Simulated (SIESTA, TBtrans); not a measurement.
# Green-function transport: 5 atomic layers of InP(001), P-terminated, between Au(100) leads (relaxed at zero bias, lead layers held), part 3 of 3

A study of how the conductance of 5 atomic layers of InP(001), P-terminated, between Au(100) leads (relaxed at zero bias, lead layers held) changes with the level of theory. The current runs along the third cell vector; the first and last atoms are layers of the leads.

SIESTA 5.4.2 and TBtrans 5.4.2; PBE, numerical atomic orbitals (DZP), PseudoDojo norm-conserving files converted to PSML; other levels are named step by step (the session's first sound run).

So far. Step 3 (Bulk run of the lead): SIESTA lists orbital radii in bohr. The longest on the lead's atoms, 6.13 bohr, is 3.24 Å, so two such orbitals overlap up to 6.49 Å; the nearest atoms of layers two apart are 10.63 Å apart. The projectors of the pseudopotentials let the Hamiltonian reach a little farther than the overlap. Step 4 (The junction at zero bias, case PBE, DZP, periodic): This run is periodic; the leads' self-energies come in only at the next step.

**5. Transmission at zero bias, case PBE, DZP, periodic**

This step: PBE, numerical atomic orbitals (DZP), PseudoDojo norm-conserving files converted to PSML; Hamiltonian of the periodic cell between leads' self-energies (TBtrans 5.4.2).

T(E) comes from the Green function of the saved Hamiltonian with both leads attached, energy by energy.

The input, TBT.fdf:

```
TS.Voltage 0 eV
TBT.HS DEV.TSHS
%block TBT.k
  12 0 0 0.0
  0 12 0 0.0
  0 0 1 0.0
%endblock TBT.k
%block TBT.Contour.line
  from -1.02 eV to 1.02 eV
  delta 0.04 eV
  method mid-rule
%endblock TBT.Contour.line
TBT.T.Bulk true
TBT.DOS.Gf true
TBT.T.Eig 0
TBT.Elecs.Eta 0.0001 eV
%include DEV.fdf
```

Command:

```console
> OMP_NUM_THREADS=1 mpirun -n 4 tbtrans TBT.fdf > periodic.tbt0.out
```

The program printed:

```text
[set-up: chosen lines alone; mixer, timer, moment and ruler lines and repeats of a warning are left out throughout]
                           *  WELCOME TO TBtrans  *
reinit: Reading from file TBT.fdf
reinit: System Label: DEV
tbt: Number of transport k-points = 74
tbt: Electronic temperature (reference)             =  300.0000 K
tbt: No applied bias
tbt:           >> Electrodes <<
tbt: >> Left
tbt:   Chemical shift                               =    0.000000 eV
tbt:   Electronic temperature                       =  300.000000 K
tbt:   Electrode self-energy imaginary Eta          =  0.1000E-03 eV
tbt: >> Right
tbt:   Chemical shift                               =    0.000000 eV
tbt:   Electronic temperature                       =  300.000000 K
tbt:   Electrode self-energy imaginary Eta          =  0.1000E-03 eV
ts:              >> TBtrans contour <<
 Left principal cell is perfect!
 Right principal cell is perfect!
Region (15): [A]-device
  [ 9 -- 23 ]
  [ 1 -- 8 ]
  [ 9 -- 14 ]
  [ 24 -- 31 ]
  [ 17 -- 23 ]
Region (3): [TRI] device region
tbt: [memory] sum of electrode and sparse: 9.680 MB
tbt: Estimated file size of DEV.TBT.nc: 8.244 MB
[...]
Currents (ensure entire Fermi function window):
Left -> Right, V [V] / I [A]:  0.00000     V /  0.00000     A
Left -> Right, V [V] / P [W]:  0.00000     V /  0.00000     W
```

Wall time 3.5 min (4 MPI ranks of Intel Xeon Platinum 8375C at 2.90GHz (Ice Lake), shared host); peak memory 0.24 GiB.

Numbers from this step:

```yaml
transmission_at_the_fermi_level: 0.3318
open_channels_of_the_lead: 1.923
conductance: 0.3221 G₀
conductance_per_area: 1.44e14 S/m²
```

One spin. The transmission by energy, zero at the Fermi level:

| energy (eV) | transmission |
| --- | --- |
| -1.000 | 0.413 |
| -0.800 | 0.324 |
| -0.600 | 0.265 |
| -0.400 | 0.282 |
| -0.200 | 0.338 |
| 0.000 | 0.332 |
| 0.200 | 0.377 |
| 0.400 | 0.406 |
| 0.600 | 0.419 |
| 0.800 | 0.467 |
| 1.000 | 0.499 |

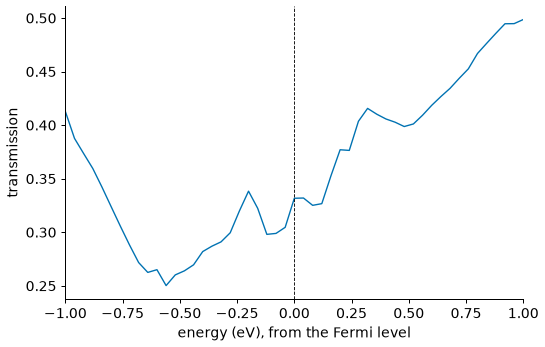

Transmission, plotted against energy.

At the mean Fermi level; k in fractions of b1, b2. Transmission by k, the first 40 of 74 rows:

| k1 | k2 | weight | t |
| --- | --- | --- | --- |
| -0.4167 | 0 | 0.01389 | 0.7363 |
| -0.3333 | 0 | 0.01389 | 0.6381 |
| -0.25 | 0 | 0.01389 | 0.8202 |
| -0.1667 | 0 | 0.01389 | 0.9248 |
| -0.08333 | 0 | 0.01389 | 0.9446 |
| 0 | 0 | 0.006944 | 0.9989 |
| 0.5 | 0 | 0.006944 | 0.8253 |
| -0.4167 | 0.08333 | 0.01389 | 0.3815 |
| -0.3333 | 0.08333 | 0.01389 | 0.2754 |
| -0.25 | 0.08333 | 0.01389 | 0.923 |
| -0.1667 | 0.08333 | 0.01389 | 0.4927 |
| -0.08333 | 0.08333 | 0.01389 | 0.8696 |
| 0 | 0.08333 | 0.01389 | 0.9431 |
| 0.08333 | 0.08333 | 0.01389 | 0.8696 |
| 0.1667 | 0.08333 | 0.01389 | 0.4927 |
| 0.25 | 0.08333 | 0.01389 | 0.923 |
| 0.3333 | 0.08333 | 0.01389 | 0.2754 |
| 0.4167 | 0.08333 | 0.01389 | 0.3815 |
| 0.5 | 0.08333 | 0.01389 | 0.4497 |
| -0.4167 | 0.1667 | 0.01389 | 0.233 |
| -0.3333 | 0.1667 | 0.01389 | 0.1764 |
| -0.25 | 0.1667 | 0.01389 | 0.1665 |
| -0.1667 | 0.1667 | 0.01389 | 0.01913 |
| -0.08333 | 0.1667 | 0.01389 | 0.5468 |
| 0 | 0.1667 | 0.01389 | 0.9432 |
| 0.08333 | 0.1667 | 0.01389 | 0.5468 |
| 0.1667 | 0.1667 | 0.01389 | 0.01913 |
| 0.25 | 0.1667 | 0.01389 | 0.1665 |
| 0.3333 | 0.1667 | 0.01389 | 0.1764 |
| 0.4167 | 0.1667 | 0.01389 | 0.233 |
| 0.5 | 0.1667 | 0.01389 | 0.2583 |
| -0.4167 | 0.25 | 0.01389 | 0.00406 |
| -0.3333 | 0.25 | 0.01389 | 0.009183 |
| -0.25 | 0.25 | 0.01389 | 0.003278 |
| -0.1667 | 0.25 | 0.01389 | 0.1592 |
| -0.08333 | 0.25 | 0.01389 | 0.8874 |
| 0 | 0.25 | 0.01389 | 0.8058 |
| 0.08333 | 0.25 | 0.01389 | 0.8874 |
| 0.1667 | 0.25 | 0.01389 | 0.1592 |
| 0.25 | 0.25 | 0.01389 | 0.003278 |

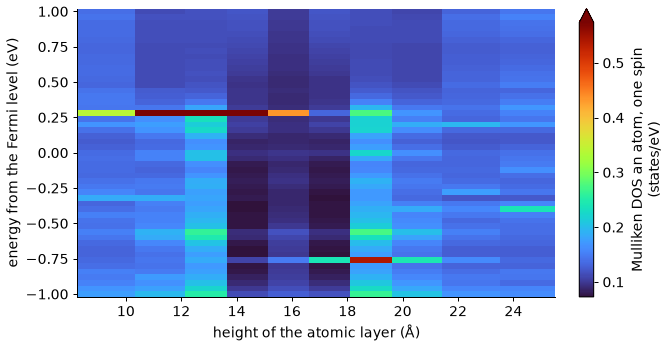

Mulliken DOS an atom, one spin over height of the atomic layer and energy from the Fermi level.

One spin. Open channels of the lead against energy, zero at the Fermi level:

```
energy (eV)  open channels of the lead
     -1.000                       1.62
     -0.920                       1.62
     -0.800                       1.62
     -0.720                       1.67
     -0.600                       1.70
     -0.520                       1.76
     -0.400                       1.78
     -0.320                       1.76
     -0.200                       1.81
     -0.120                       1.87
      0.000                       1.92
      0.120                       1.87
      0.200                       1.92
      0.320                       1.98
      0.400                       1.98
      0.480                       1.92
      0.600                       1.98
      0.720                       2.01
      0.800                       2.06
      0.880                       2.06
      1.000                       2.15
```

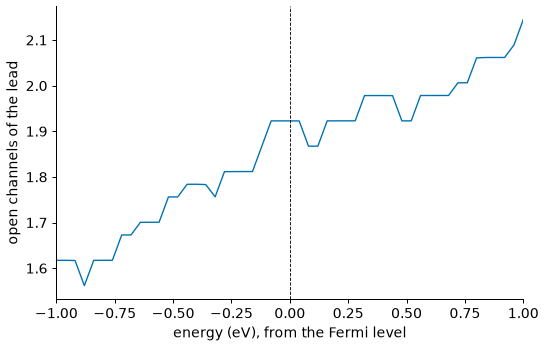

Open channels of the lead against energy.

The density of states, device has structure finer than the step of the table below, so its rows give means over 0.2 eV, whole bins alone (the curve runs from -1 to 1 eV). Peaks (eV: height): -0.76: 2.85, 0.28: 9.42.

One spin; device region. Table of density of states, device by energy, zero at the Fermi level; means over each step:

```
energy (eV)  density of states, device (states/eV)
       -0.8                                   2.21
       -0.6                                   2.21
       -0.4                                   2.16
       -0.2                                   2.02
        0.0                                   2.00
        0.2                                   3.30
        0.4                                   2.29
        0.6                                   1.77
        0.8                                   1.79
```

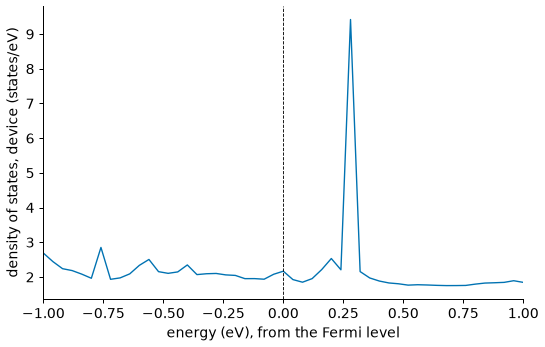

Density of states, device against energy.

The conductance is 0.322 G0. By hand: With G0 = 2e²/h = 77.48 µS, G = 0.322 × 77.48 µS = 25.0 µS, a resistance of 40.1 kΩ a cell. Per area that is a resistance of 0.00697 Ω µm², or 5.80 fΩ m² once the contact resistance of the lead's 1.916 channels (thermal mean) is taken off.

**6. Self-consistent junction, 0 V, case basis SZP**

This step: PBE, numerical atomic orbitals (SZP), PseudoDojo norm-conserving files converted to PSML; periodic run of the junction (SIESTA 5.4.2).

Changed here: basis SZP. A smaller basis is cheaper as a rule and a larger one more complete; the conductance shows what that is worth. The electrode was run again at this level first.

The input, DEV.fdf:

```
SystemLabel DEV
NumberOfAtoms 31
NumberOfSpecies 3
%block ChemicalSpeciesLabel
  1 79 Au
  2 15 P
  3 49 In
%endblock ChemicalSpeciesLabel
LatticeConstant 1.0 Ang
%block LatticeVectors
  4.170000 0.000000 0.000000
  0.000000 4.170000 0.000000
  0.000000 0.000000 33.831363
%endblock LatticeVectors
AtomicCoordinatesFormat Ang
%block AtomicCoordinatesAndAtomicSpecies
  0.000000 0.000000 1.042500 1
  2.085000 2.085000 1.042500 1
  2.085000 0.000000 3.127500 1
  0.000000 2.085000 3.127500 1
  0.000000 0.000000 5.212500 1
  2.085000 2.085000 5.212500 1
  2.085000 0.000000 7.297500 1
  0.000000 2.085000 7.297500 1
  0.000000 0.000000 9.295849 1
  2.085000 2.085000 9.293836 1
  2.085000 0.000000 11.216878 1
  0.000000 2.085000 11.567117 1
  -0.000000 -0.000000 12.912374 2
  2.085000 -0.000000 14.427602 3
  2.085000 2.085000 15.874086 2
  0.000000 2.085000 17.322841 3
  0.000000 0.000000 18.847284 2
  2.085000 0.000000 20.196324 1
  -0.000000 2.085000 20.556635 1
  -0.000000 0.000000 22.489780 1
  2.085000 2.085000 22.493113 1
  2.085000 0.000000 24.509510 1
  -0.000000 2.085000 24.506753 1
  0.000000 0.000000 26.533863 1
  2.085000 2.085000 26.533863 1
  2.085000 0.000000 28.618863 1
  0.000000 2.085000 28.618863 1
  0.000000 0.000000 30.703863 1
  2.085000 2.085000 30.703863 1
  2.085000 0.000000 32.788863 1
  0.000000 2.085000 32.788863 1
%endblock AtomicCoordinatesAndAtomicSpecies
XC.Functional GGA
XC.Authors PBE
PAO.BasisSize SZP
PAO.EnergyShift 0.01 Ry
PAO.SplitNorm 0.15
Mesh.Cutoff 300 Ry
ElectronicTemperature 300 K
Spin non-polarized
MaxSCFIterations 200
SCF.MustConverge true
SCF.DM.Tolerance 0.0001
SCF.H.Tolerance 0.001 eV
SCF.Mixer.Method Pulay
SCF.Mixer.Weight 0.05
SCF.Mixer.History 10
WriteMullikenPop 1
%block kgrid.MonkhorstPack
  6 0 0 0.0
  0 6 0 0.0
  0 0 2 0.0
%endblock kgrid.MonkhorstPack
%block TS.Elecs
  Left
  Right
%endblock TS.Elecs
%block TS.Elec.Left
  HS ELEC.TSHS
  DM-init bulk
  chemical-potential Left
  semi-inf-direction -A3
  electrode-position 1
  bulk true
  Eta 0.0001 eV
  Out-of-core true
  tbt.Out-of-core false
%endblock TS.Elec.Left
%block TS.Elec.Right
  HS ELEC.TSHS
  DM-init bulk
  chemical-potential Right
  semi-inf-direction +A3
  electrode-position end -1
  bulk true
  Eta 0.0001 eV
  Out-of-core true
  tbt.Out-of-core false
%endblock TS.Elec.Right
%block TS.ChemPots
  Left
  Right
%endblock TS.ChemPots
%block TS.ChemPot.Left
  mu V/2
  contour.eq
    begin
      C-Left
      T-Left
    end
%endblock TS.ChemPot.Left
%block TS.Contour.C-Left
  part circle
  from -130.0 eV + V/2 to -10 kT + V/2
  points 40
  method g-legendre
%endblock TS.Contour.C-Left
%block TS.Contour.T-Left
  part tail
  from prev to inf
  points 10
  method g-fermi
%endblock TS.Contour.T-Left
%block TS.ChemPot.Right
  mu -V/2
  contour.eq
    begin
      C-Right
      T-Right
    end
%endblock TS.ChemPot.Right
%block TS.Contour.C-Right
  part circle
  from -130.0 eV - V/2 to -10 kT - V/2
  points 40
  method g-legendre
%endblock TS.Contour.C-Right
%block TS.Contour.T-Right
  part tail
  from prev to inf
  points 10
  method g-fermi
%endblock TS.Contour.T-Right
TS.Elecs.Neglect.Principal true
TS.Contours.Eq.Pole 2.5 eV
%block TS.Contours.nEq
  neq
%endblock TS.Contours.nEq
%block TS.Contour.nEq.neq
  part line
  from -|V|/2 - 5 kT to |V|/2 + 5 kT
  delta 0.02 eV
  method mid-rule
%endblock TS.Contour.nEq.neq
Diag.ParallelOverK true
SaveElectrostaticPotential true
DM.UseSaveDM true
SolutionMethod diagon
TS.HS.Save true
```

Command:

```console
> OMP_NUM_THREADS=1 mpirun -n 4 siesta DEV.fdf > szp.scf0.out
```

The program printed:

```text
[...]
initatomlists: Number of atoms, orbitals, and projectors:     31   393   740
siesta: k-grid: Number of k-points = 46
Attempting to read DM from file... Failed...
InitMesh: MESH = 48 x 48 x 360 = 829440
[...]
iscf     Eharris(eV)        E_KS(eV)     FreeEng(eV)     dDmax    Ef(eV) dHmax(eV)
[...]
scf:   25  -108984.881314  -108984.881313  -108984.899868  0.000028 -1.929221  0.001871
   scf:   26  -108984.881315  -108984.881314  -108984.899868  0.000023 -1.929235  0.001469
   scf:   27  -108984.881314  -108984.881314  -108984.899868  0.000022 -1.929256  0.001015
   scf:   28  -108984.881314  -108984.881314  -108984.899868  0.000010 -1.929279  0.000676
[...]
SCF Convergence by DM+H criterion
max |DM_out - DM_in|         :     0.0000104388
max |H_out - H_in|      (eV) :     0.0006757287
SCF cycle converged after 28 iterations
siesta:         Total = -108984.881314
siesta:         Fermi =      -1.929279
Job completed
```

Elapsed: 88 s, on 4 MPI ranks; peak memory 1.2 GiB.

Numbers from this step:

* free energy: -108984.8999 eV
* Fermi energy: -1.929 eV
* orbitals: 393
* lead step: -0.03491 eV

Counted from each run's Fermi level, the end layer's on-site energies lie 0.035 eV from those of the bulk electrode, a small step on average. The largest force on an atom between the electrode layers is 0.70 eV/Å.

**7. Transmission at zero bias, case basis SZP**

This step: PBE, numerical atomic orbitals (SZP), PseudoDojo norm-conserving files converted to PSML; Hamiltonian of the periodic cell between leads' self-energies (TBtrans 5.4.2).

TBT.fdf is that of step 5.

Command:

```console
> OMP_NUM_THREADS=1 mpirun -n 4 tbtrans TBT.fdf > szp.tbt0.out
```

The program printed:

```text
[set-up: chosen lines alone; mixer, timer, moment and ruler lines and repeats of a warning are left out throughout]
                           *  WELCOME TO TBtrans  *
reinit: Reading from file TBT.fdf
reinit: System Label: DEV
tbt: Number of transport k-points = 74
tbt: Electronic temperature (reference)             =  300.0000 K
tbt: No applied bias
tbt:           >> Electrodes <<
tbt: >> Left
tbt:   Chemical shift                               =    0.000000 eV
tbt:   Electronic temperature                       =  300.000000 K
[...]
tbt:   Electronic temperature                       =  300.000000 K
tbt:   Electrode self-energy imaginary Eta          =  0.1000E-03 eV
ts:              >> TBtrans contour <<
 Left principal cell is perfect!
 Right principal cell is perfect!
Region (15): [A]-device
  [ 9 -- 23 ]
  [ 1 -- 8 ]
  [ 9 -- 14 ]
  [ 24 -- 31 ]
  [ 17 -- 23 ]
Region (3): [TRI] device region
tbt: [memory] sum of electrode and sparse: 5.777 MB
tbt: Estimated file size of DEV.TBT.nc: 5.709 MB
[...]
Currents (ensure entire Fermi function window):
Left -> Right, V [V] / I [A]:  0.00000     V /  0.00000     A
Left -> Right, V [V] / P [W]:  0.00000     V /  0.00000     W
```

Run time: 78 s. Hardware: 4 MPI ranks; peak memory 0.21 GiB.

This step gave:

```
transmission at the Fermi level : 0.2996
open channels of the lead       : 1.868
conductance                     : 0.2929 G₀
conductance per area            : 1.30e14 S/m²
```

One spin. The transmission by energy, zero at the Fermi level:

| energy (eV) | transmission |
| --- | --- |
| -1.000 | 0.375 |
| -0.880 | 0.328 |
| -0.760 | 0.278 |
| -0.640 | 0.245 |
| -0.520 | 0.248 |
| -0.400 | 0.276 |
| -0.280 | 0.295 |
| -0.240 | 0.317 |
| -0.160 | 0.276 |
| -0.040 | 0.296 |
| 0.000 | 0.300 |
| 0.040 | 0.290 |
| 0.160 | 0.320 |
| 0.280 | 0.363 |
| 0.400 | 0.347 |
| 0.520 | 0.350 |
| 0.640 | 0.373 |
| 0.760 | 0.400 |
| 0.880 | 0.431 |
| 1.000 | 0.450 |

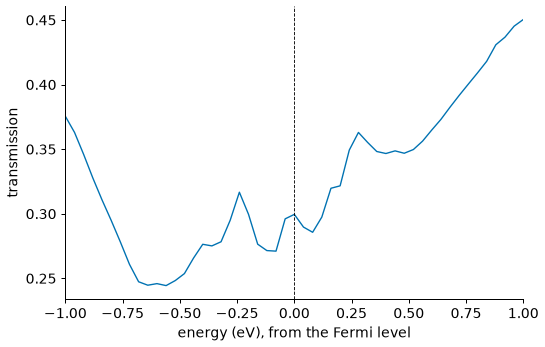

Transmission against energy.

The conductance is 0.293 G0, 9.1 % under that of the case PBE, DZP, periodic. Per area that is a resistance of 0.00766 Ω µm², or 6.47 fΩ m² once the contact resistance of the lead's 1.885 channels (thermal mean) is taken off.

**8. Levels compared**

This step: transmission of one junction over levels of basis, functional and code, with cost (SIESTA post-processed).

The levels are set side by side. They share one geometry, unless a row names other leads, so they differ by the settings that each row names.

Times from shared hosts. Ladder, by row:

```
             level  program  T at E_F, sum over listed spins  conductance (G0)  r.m.s. of T(E) from the first row  core-minutes, all zero-bias steps
PBE, DZP, periodic  TBtrans                           0.3318            0.3221                                  0                              27.36
         basis SZP  TBtrans                           0.2996            0.2929                            0.03957                              11.62
```

1e-10 stands for smaller values and for energies where a level's lead has no channel. Table of transmission by energy, zero at the Fermi level:

```
energy (eV)  PBE, DZP, periodic  basis SZP
     -1.000               0.413      0.375
     -0.920               0.373      0.346
     -0.800               0.324      0.295
     -0.720               0.288      0.261
     -0.600               0.265      0.246
     -0.520               0.260      0.248
     -0.400               0.282      0.276
     -0.320               0.291      0.278
     -0.240               0.320      0.317
     -0.200               0.338      0.300
     -0.120               0.298      0.272
      0.000               0.332      0.300
      0.120               0.327      0.297
      0.200               0.377      0.322
      0.320               0.416      0.355
      0.400               0.406      0.347
      0.480               0.399      0.347
      0.600               0.419      0.365
      0.720               0.444      0.392
      0.800               0.467      0.409
      0.880               0.486      0.431
      1.000               0.499      0.450
```

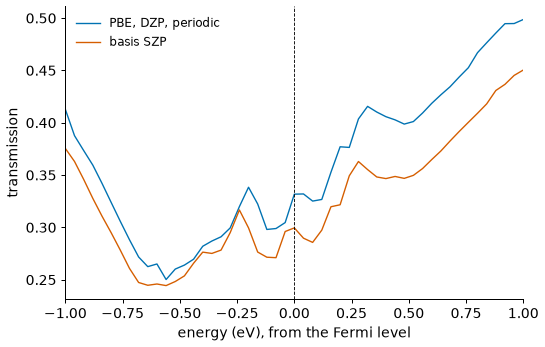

Transmission against energy.

**9. What came out**

```
conductance, PBE, DZP, periodic                                                      : 0.322 G₀
conductance, basis SZP                                                               : 0.293 G₀
largest force component left on a free atom in the relaxation shown, at its settings : 0.0859 eV/Å
```

In words: The conductance is 0.322 G0 by PBE, DZP, periodic and spans 0.293 (basis SZP) to 0.322 G0 (PBE, DZP, periodic) over the 2 levels of the ladder counted here; side tests aren't counted. So the choice hardly matters here. In the case PBE, DZP, periodic the junction passes 17 % of what the lead's channels allow. Among rungs that give a conductance the cost spans 12 to 27 core-minutes on shared hosts, where costs within about 30 % count as alike and the number of cycles enters too; among the ladder's rungs the cheapest within 10 % of the conductance by PBE, DZP, periodic is basis SZP, a match at the Fermi level that need not hold over the whole curve. The transverse mesh and the energy step were not refined, so the conductance is not shown to be converged. The barrier is strained to the lead's lattice, with one termination and registry; semilocal functionals give it too small a gap. Spin-orbit coupling is left out. Of the session's 8 records, 1 is not shown: repeated electrode runs and relaxations, cycles of the same form as earlier ones, some side tests of settings, or summaries that rest on unsound runs.

[Logs are printed without paths, hosts, clocks, repeated set-up lines and the standing remarks that a program may print on its own settings, such as how far it seeks lower states.]

[Hosts, paths, dates, database ids (printed as entryN), source tags and the programs' standing remarks are cut or masked in the printed files.]

[The hand estimate by Mott's formula is printed only where it lies within 25 % of the full integral.]
